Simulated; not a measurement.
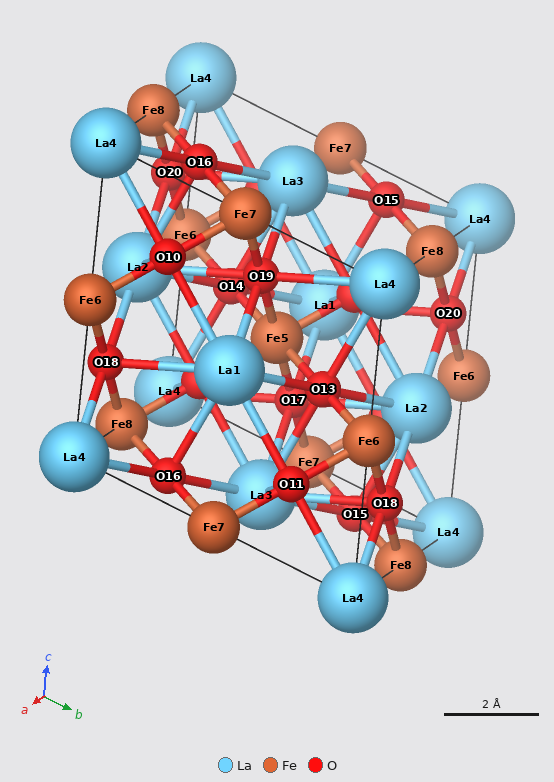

The structure as given in the input (ball-and-stick view of the cell of the calculation, seen slightly off an axis; atoms are numbered from 1 in the order of the input). An atom can appear more than once, as a periodic image.

## Single-point calculation, with input and output: LaFeO3 (part 1 of 2)

- system: LaFeO3 (20 atoms in the cell)
- method: DFT PBEsol+U, scalar-relativistic, plane waves, PAW, Ueff = 5.3 eV on Fe d, spin-polarised

The structure was built on a prototype by a generator; it need not be a known phase. It belongs to a series of runs on one base structure; here: the perfect crystal in a cell of 20 atoms. Figures and captions count atoms from 1; the log counts them from 0 in places.

Input
```yaml
crystal:
  lattice:
    - [-3.9182751422, 3.9182751422, 3.9182751422]
    - [3.9182751422, -3.9182751422, 3.9182751422]
    - [3.9182751422, 3.9182751422, -3.9182751422]
  atoms:
    - { symbol: La, position: [0.0, 0.5, 0.5] }
    - { symbol: La, position: [0.5, 0.0, 0.5] }
    - { symbol: La, position: [0.5, 0.5, 0.0] }
    - { symbol: La, position: [0.0, 0.0, 0.0] }
    - { symbol: Fe, position: [0.5, 0.5, 0.5], spin: 4.36 }
    - { symbol: Fe, position: [0.0, 0.0, 0.5], spin: 4.36 }
    - { symbol: Fe, position: [0.0, 0.5, 0.0], spin: 4.36 }
    - { symbol: Fe, position: [0.5, 0.0, 0.0], spin: 4.36 }
    - { symbol: O, position: [0.5, 0.75, 0.75], spin: 0.22 }
    - { symbol: O, position: [0.0, 0.25, 0.75], spin: 0.22 }
    - { symbol: O, position: [0.0, 0.75, 0.25], spin: 0.22 }
    - { symbol: O, position: [0.5, 0.25, 0.25], spin: 0.22 }
    - { symbol: O, position: [0.75, 0.75, 0.5], spin: 0.22 }
    - { symbol: O, position: [0.25, 0.25, 0.5], spin: 0.22 }
    - { symbol: O, position: [0.25, 0.75, 0.0], spin: 0.22 }
    - { symbol: O, position: [0.75, 0.25, 0.0], spin: 0.22 }
    - { symbol: O, position: [0.25, 0.5, 0.25], spin: 0.22 }
    - { symbol: O, position: [0.75, 0.0, 0.25], spin: 0.22 }
    - { symbol: O, position: [0.75, 0.5, 0.75], spin: 0.22 }
    - { symbol: O, position: [0.25, 0.0, 0.75], spin: 0.22 }
basis:
  ecutwfc: 420
  xc_grid: 2
kpoints:
  mp_grid: { grid: [3, 3, 3], shift: [0.0, 0.0, 0.0] }
hamiltonian:
  xc: pbesol
  hubbard: { sites: [{ species: Fe, l: d, u_eff: 5.3 }] }
scf:
  occupations: { method: gaussian, width: 0.02 }
  lower_state_search: "off"
output:
  forces: true
  stress: true
  eigenvalues: true
  populations: true
  write_density: true
  write_potential: true
  elf: true
  volumetric_format: npy
magnetization:
  spin_polarized: true
```

Run on 8 threads of Arm Neoverse V2, 24 GiB of memory available, shared host.

Command:
```bash
dft run input.yaml --threads 8 --pin off --max-ram 14336MiB --backend cpu --events-out ev --progress --plain --runs-dir out
```

The program's output
```
La: projections on atomic orbitals take those of the free atom [Kr 4d10] 4f0 5s2 5p6 5d1 6s2, of charge +0.00 (hamiltonian.pseudopotentials.projection_atoms); the dataset's partial waves leave at most 1.9e-5 of an orbital's norm unspanned inside its sphere
Fe: projections on atomic orbitals take those of the free atom [Ne] 3s2 3p6 3d6 4s2, of charge +0.00 (hamiltonian.pseudopotentials.projection_atoms); the dataset's partial waves leave at most 1.1e-6 of an orbital's norm unspanned inside its sphere
O: projections on atomic orbitals take those of the free atom [He] 2s2 2p4, of charge +0.00 (hamiltonian.pseudopotentials.projection_atoms); the dataset's partial waves leave at most 1.9e-8 of an orbital's norm unspanned inside its sphere
Engine: dft, aarch64-unknown-linux-gnu
Pseudopotentials: kind: paw
Pseudopotential: La, paw, valence charge 11, recommended cutoff 420 eV (normal), La.paw
Pseudopotential: Fe, paw, valence charge 16, recommended cutoff 420 eV (normal), Fe.paw
Pseudopotential: O, paw, valence charge 6, recommended cutoff 420 eV (normal), O.paw
Functional definition: PBEsol
  exchange = pbesol_x
  correlation = pbesol_c
Crystal: 20 atoms, lattice volume = 240.627 Å³
Basis set: ecut = 420 eV, 4729 PW (Γ), exchange–correlation on 96×96×96 points (8 copies of the dense FFT grid, shifted against one another)
Bands: 121, of which v1, the nominal top of the filled ones, is band 90 counted from 1 (89 counted from 0)
Symmetry: 192 space group operations
Space group: Pm-3m (ITA 221), of the structure as read, at distance tolerance 6.2e-5 Å
Magnetic group: BNS 221.92 (UNI 1594), of the structure as read, at distance tolerance 6.2e-5 Å
k-points: 4 of 27
Non-local potential: La, projectors of the file, l = 0: 3, l = 1: 2, l = 2: 2, l = 3: 3
Non-local potential: Fe, projectors of the file, l = 0: 3, l = 1: 2, l = 2: 3, l = 3: 1
Non-local potential: O, projectors of the file, l = 0: 2, l = 1: 2, l = 2: 1
PAW form: soft (Blöchl's): semilocal exchange-correlation on the pseudo side does not see the compensation charge
PAW frozen core: La, regenerated for the run's functional, and the local potential with it (the file was generated under x = pbe(κ = 0.804, μ = 0.2195149727645171), c = pbe(β = 0.06672455060314922))
PAW frozen core: Fe, regenerated for the run's functional, and the local potential with it (the file was generated under x = pbe(κ = 0.804, μ = 0.2195149727645171), c = pbe(β = 0.06672455060314922))
PAW frozen core: O, regenerated for the run's functional, and the local potential with it (the file was generated under x = pbe(κ = 0.804, μ = 0.2195149727645171), c = pbe(β = 0.06672455060314922))
PAW one-centre angular grid: La, 590 points (default); XC on 64 Gauss nodes
PAW one-centre angular grid: Fe, 590 points (default); XC on 64 Gauss nodes
PAW one-centre angular grid: O, 110 points (default); XC on 64 Gauss nodes
Initial density: superposition of atomic densities (chi_scale 0.1, normalization cell, long waves kept (reshape's long-wave potential 0.00 eV rms))
Starting moments: Σ|m| = 20.08 μB on 16 of 20 sites
Initial wavefunctions: pseudopotential atomic-orbital guess
Functional: x = pbesol(κ = 0.804, μ = 0.12345679012345678), c = pbesol(β = 0.046)
SCF iter   1: F=—  HF=-49176.165170 eV  |F-HF|=—  |Δ(HF+E_count)|=         —  Δρ=3.39e-2 (↑3.29e-2 ↓3.39e-2)  dr2=6.47e0  dr2_m=6.85e-1  M=19.333 μB ∫|m|=19.348 μB  β_m=0.30  ethr=3.10e-3  ⟨swp⟩=4.2  Hψ=3042  notcnv=0
preconditioner: auto → Resta (q_TF=auto, 2.599 Å⁻¹)  ε∞=9.0  [insulator: Δε(μ)=0.271 eV  Ē_g=9.993 eV  σ=0.020 eV  W_gap=1.00  n_scr=78 (ndim 8)  ℏωp=28.3 eV  f_vac=0.000  D(μ)=0.00/eV (n_scr^D=0)  ε∞_Penn≈9.0]
spin=Collinear: Resta preconditioning applied to the charge; magnetization (m = ρ↑ − ρ↓) channel mixes plain (no charge-response kernel on spin).
SCF iter   2: F=—  HF=-49176.407294 eV  |F-HF|=—  |Δ(HF+E_count)|=   2.42e-1  Δρ=2.64e-2 (↑1.76e-2 ↓2.64e-2)  dr2=1.70e0  dr2_m=6.40e-1  M=19.706 μB ∫|m|=19.717 μB  β_m=0.30  ethr=3.10e-3  ⟨swp⟩=2.5  Hψ=1508  notcnv=0  defer=106
preconditioner: auto → Kerker (q_TF=auto, 2.599 Å⁻¹)  [metal: Δε(μ)=0.010 eV  Ē_g=10.559 eV  σ=0.020 eV  W_gap=0.27  n_scr=78 (ndim 8)  ℏωp=28.3 eV  f_vac=0.000  D(μ)=15.67/eV (n_scr^D=176)]
spin=Collinear: Kerker preconditioning applied to the charge; magnetization (m = ρ↑ − ρ↓) channel mixes plain (no charge-response kernel on spin).
SCF iter   3: F=—  HF=-49177.040984 eV  |F-HF|=—  |Δ(HF+E_count)|=   6.34e-1  Δρ=2.13e-2 (↑1.32e-2 ↓2.13e-2)  dr2=9.60e-1  dr2_m=4.61e-1  M=20.000 μB ∫|m|=20.006 μB  β_m=0.30  ethr=9.42e-4  ⟨swp⟩=2.4  Hψ=1279  notcnv=0  defer=109
SCF iter   4: F=—  HF=-49177.243367 eV  |F-HF|=—  |Δ(HF+E_count)|=   2.02e-1  Δρ=1.25e-2 (↑1.25e-2 ↓6.54e-3)  dr2=1.93e-1  dr2_m=1.41e-1  M=19.775 μB ∫|m|=19.785 μB  β_m=0.30  ethr=5.33e-4  ⟨swp⟩=3.8  Hψ=2336  notcnv=0  defer=101
SCF iter   5: F=—  HF=-49177.403532 eV  |F-HF|=—  |Δ(HF+E_count)|=   1.60e-1  Δρ=8.51e-3 (↑8.51e-3 ↓7.94e-3)  dr2=2.23e-2  dr2_m=1.41e-1  M=20.000 μB ∫|m|=20.009 μB  β_m=1.00  ethr=1.07e-4  ⟨swp⟩=3.6  Hψ=1689  notcnv=0  defer=103
SCF iter   6: F=—  HF=-49177.431149 eV  |F-HF|=—  |Δ(HF+E_count)|=   2.76e-2  Δρ=1.15e-3 (↑1.15e-3 ↓8.46e-4)  dr2=3.77e-3  dr2_m=8.14e-4  M=20.000 μB ∫|m|=20.017 μB  β_m=1.00  ethr=1.24e-5  ⟨swp⟩=3.0  Hψ=1845  notcnv=0  defer=106
SCF iter   7: F=—  HF=-49177.494877 eV  |F-HF|=—  |Δ(HF+E_count)|=   6.37e-2  Δρ=5.36e-4 (↑5.36e-4 ↓4.28e-4)  dr2=9.93e-4  dr2_m=1.87e-4  M=20.000 μB ∫|m|=20.020 μB  β_m=0.30  ethr=2.10e-6  ⟨swp⟩=2.5  Hψ=1798  notcnv=0  defer=109
Mixer restart at iter 7: flushing history
spin-set hold released at iteration 7 (site moments contracting): the magnetisation degrees of freedom join the quasi-Newton model from the next iteration; the mixer history was flushed
SCF iter   8: F=—  HF=-49177.527334 eV  |F-HF|=—  |Δ(HF+E_count)|=   3.25e-2  Δρ=4.26e-4 (↑4.26e-4 ↓4.05e-4)  dr2=7.62e-4  dr2_m=1.63e-4  M=20.000 μB ∫|m|=20.021 μB  β_m=0.65  ethr=5.51e-7  ⟨swp⟩=2.4  Hψ=1775  notcnv=0  defer=104
SCF iter   9: F=—  HF=-49177.561555 eV  |F-HF|=—  |Δ(HF+E_count)|=   3.42e-2  Δρ=3.36e-4 (↑2.03e-4 ↓3.36e-4)  dr2=6.38e-4  dr2_m=3.59e-5  M=20.000 μB ∫|m|=20.025 μB  β_m=0.67  ethr=4.23e-7  ⟨swp⟩=3.0  Hψ=2016  notcnv=0  defer=103
SCF iter  10: F=—  HF=-49177.561547 eV  |F-HF|=—  |Δ(HF+E_count)|=   8.41e-6  Δρ=1.91e-4 (↑7.75e-5 ↓1.91e-4)  dr2=1.46e-4  dr2_m=1.54e-5  M=20.000 μB ∫|m|=20.025 μB  β_m=0.78  ethr=3.55e-7  ⟨swp⟩=2.1  Hψ=1362  notcnv=0  defer=103
SCF iter  11: F=—  HF=-49177.561563 eV  |F-HF|=—  |Δ(HF+E_count)|=   1.65e-5  Δρ=9.19e-5 (↑7.71e-5 ↓9.19e-5)  dr2=3.45e-5  dr2_m=4.17e-6  M=20.000 μB ∫|m|=20.025 μB  β_m=0.88  ethr=8.09e-8  ⟨swp⟩=2.0  Hψ=1316  notcnv=0  defer=103
SCF iter  12: F=—  HF=-49177.561297 eV  |F-HF|=—  |Δ(HF+E_count)|=   2.67e-4  Δρ=5.82e-5 (↑2.55e-5 ↓5.82e-5)  dr2=1.48e-5  dr2_m=1.16e-6  M=20.000 μB ∫|m|=20.026 μB  β_m=0.89  ethr=1.91e-8  ⟨swp⟩=2.0  Hψ=1626  notcnv=0  defer=103
SCF iter  13: F=—  HF=-49177.561294 eV  |F-HF|=—  |Δ(HF+E_count)|=   2.56e-6  Δρ=8.41e-6 (↑4.82e-6 ↓8.41e-6)  dr2=4.56e-7  dr2_m=1.72e-8  M=20.000 μB ∫|m|=20.026 μB  β_m=0.89  ethr=8.23e-9  ⟨swp⟩=2.0  Hψ=1278  notcnv=0  defer=103
SCF iter  14: F=-49177.561294 eV  HF=-49177.561294 eV  |F-HF|=2.85e-8  |Δ(HF+E_count)|=   7.72e-8  Δρ=4.12e-6 (↑2.14e-6 ↓4.12e-6)  dr2=6.80e-8  dr2_m=4.19e-9  M=20.000 μB ∫|m|=20.026 μB  ethr=5.56e-11  ⟨swp⟩=12.9  Hψ=6778  notcnv=0
SCF 1 converged in 14 iterations: F = -49177.561294 eV  dr2 = 6.80e-8
  greatest PAW one-centre occupation: 1.002 electrons in one spin orbital (limit 2), on the Fe atom at site 7 (counted from 0), in its partial waves of l = 1
```

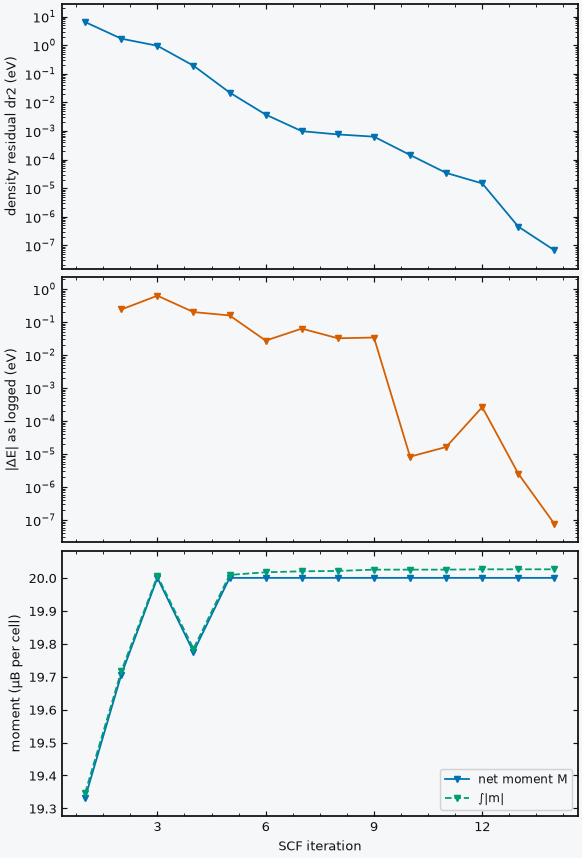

Convergence of the self-consistent field: density residual dr2, size of the energy change and magnetic moment against the SCF iteration. The residual falls at every step. The net moment goes from 19.3 to 20.0 μB per cell.

```
SCF converged after 14 iterations
Magnetization: 20.0000 μB (100.0000 up, 80.0000 down)
Absolute magnetization: 20.0292 μB (∫|ρ↑−ρ↓|, with the PAW one-centre terms)
Spin contamination: 0.0194 ħ² per cell (⟨S²⟩ above its minimum at these occupations)
Per-site moments (μB) at R_I (Å): [(0.0014889909563207463, 1.1428885559867752), (0.0014889909563207463, 1.1428885559867752), (0.0014889909563207463, 1.1428885559867752), (0.0014889909563207463, 1.1428885559867752), (3.9602075851181473, 0.8081442480787498), (3.9602075851181464, 0.8081442480787501), (3.9602075851181464, 0.8081442480787501), (3.9602075851181464, 0.8081442480787501), (0.19566467490754683, 0.8081442480787498), (0.19566467490754674, 0.8081442480787501), (0.19566467490754674, 0.8081442480787501), (0.19566467490754674, 0.8081442480787501), (0.19566467490754746, 0.8081442480787498), (0.19566467490754735, 0.8081442480787501), (0.19566467490754735, 0.8081442480787501), (0.19566467490754735, 0.8081442480787501), (0.19566467490754683, 0.8081442480787501), (0.19566467490754683, 0.8081442480787501), (0.19566467490754685, 0.8081442480787498), (0.19566467490754683, 0.8081442480787501)]
Free energy (F): -49177.561294 eV
Harris-Foulkes:  -49177.561294 eV  (|F-HF|=2.85e-8)
Internal energy: -49177.561294 eV  (E = F + TS)
E sigma→0 (E₀):  -49177.561294 eV
Fermi energy:    13.918111 eV
--- Per-component energies (eV) ---
  E_band       = -1141.797188
  E_kinetic    = 4199.794240
  E_local      = -16356.925619  (includes V_loc(G=0)·N_el)
  E_nonlocal   = 1876.775354
  E_hartree    = 6677.491173
  E_xc         = -1887.874081
  E_vxc        = -2306.025876  (∫ρ·V_xc dr)
  E_hubbard    = 6.955453  (on-site DFT+U / exact-exchange correction)
  E_vhub       = -47.191728  (the Hubbard potential's part of the band-sum identity)
  E_paw        = -28480.182743  (= ΣΔE_a)
  E_vpaw       = -1863.267765  (= ΣTr[D̂ρ^β])
  E_aug_tail   = 0.032363  (compensation charges beyond the density's cutoff)
  E_ewald      = -15215.445734
  E_core_change = 1.818299  (= ΣΔE_core)
  E_smearing   = -0.000000  (= −TS)
  E_closure    = 0.000000  (closes the sum)
  Σ components = -49177.561294   (vs F -49177.561294, Δ=0.00e0)
--- Forces (eV/Å), atoms counted from 1 ---
  atom   1  La     0.00000000    -0.00000000     0.00000000
  atom   2  La     0.00000000    -0.00000000    -0.00000000
  atom   3  La     0.00000000    -0.00000000    -0.00000000
  atom   4  La     0.00000000    -0.00000000     0.00000000
  atom   5  Fe     0.00000000     0.00000000    -0.00000000
  atom   6  Fe     0.00000000    -0.00000000    -0.00000000
  atom   7  Fe     0.00000000    -0.00000000    -0.00000000
  atom   8  Fe     0.00000000    -0.00000000    -0.00000000
  atom   9  O     -0.00000000     0.00000000     0.00000000
  atom  10  O     -0.00000000     0.00000000    -0.00000000
  atom  11  O     -0.00000000     0.00000000     0.00000000
  atom  12  O      0.00000000    -0.00000000     0.00000000
  atom  13  O     -0.00000000    -0.00000000    -0.00000000
  atom  14  O      0.00000000     0.00000000     0.00000000
  atom  15  O      0.00000000     0.00000000     0.00000000
  atom  16  O      0.00000000     0.00000000    -0.00000000
  atom  17  O     -0.00000000     0.00000000     0.00000000
  atom  18  O     -0.00000000    -0.00000000    -0.00000000
  atom  19  O      0.00000000    -0.00000000     0.00000000
  atom  20  O     -0.00000000     0.00000000     0.00000000
  max |Σ_I F_I| component: 3.69e-28 eV/Å
--- Stress (GPa, compression-positive) ---
        0.000320       0.000000      -0.000000
       -0.000000       0.000320       0.000000
       -0.000000      -0.000000       0.000320
  P = ⅓ Tr σ = 0.0003 GPa (0.003 kbar)
--- Band table (eV; the first three rows and the last of 8) ---
```

Run time: the PBEsol+U single point behind this (20 atoms in its input) took 6.6 s on 8 threads of Arm Neoverse V2. The machine was shared with other jobs. The program was a development build.
